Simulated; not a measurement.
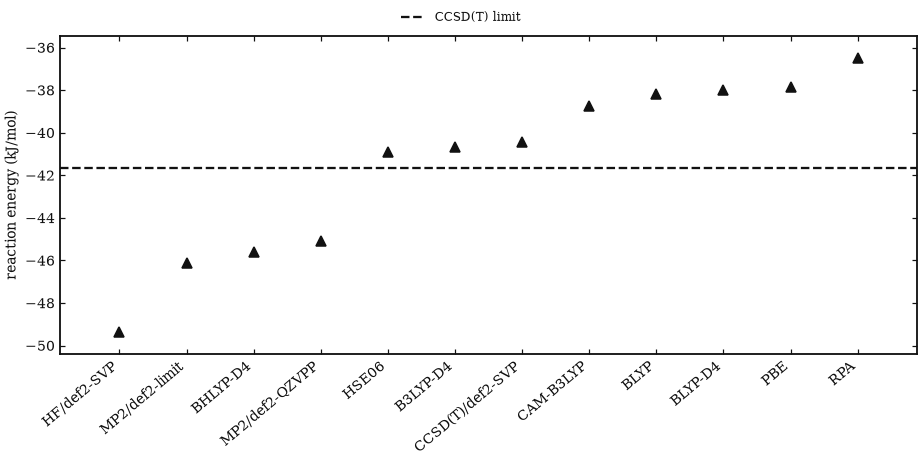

Electronic reaction energy of CH₄FGaS ([CH3][Ga]([F])[SH]) + HI (I) → CH₃FGaI ([CH3][Ga]([F])[I]) + H₂S (S) (SMILES in brackets) at several levels (functionals in def2-TZVPP unless a basis is named), isolated molecules at PBE0-D4 triple-zeta geometries, minima by their frequencies, no zero-point or thermal terms. The line is frozen-core CCSD(T) at the basis limit (MP2 extrapolated from triple and quadruple zeta, plus CCSD(T) less MP2 in a smaller set). RPA holds a correlation term that converges slowly with the basis, so part of the distance to the limit is basis error. No dispersion term is added to HSE06, CAM-B3LYP, BLYP and PBE. The distance of HF/def2-SVP, MP2/def2-QZVPP and CCSD(T)/def2-SVP to the limit includes basis error. Core potentials past Kr.

What do zero-point energy and temperature add?

Answer. Zero-point change 2.7 kJ/mol; at 298.15 K and 1 bar the CCSD(T) limit plus thermal terms gives an enthalpy of reaction of −38.5 and a free energy of −42.1 kJ/mol (harmonic PBE0-D4 modes, ideal gas).

What range do the values span, the line included?

Answer. From −49.4 kJ/mol (HF/def2-SVP) to −36.5 kJ/mol (RPA).

Note: no scalar relativity up to krypton; outer-core shells are correlated without core-valence functions, which makes the correlated values less sure; spin-orbit coupling is left out, and with I it can shift these values.
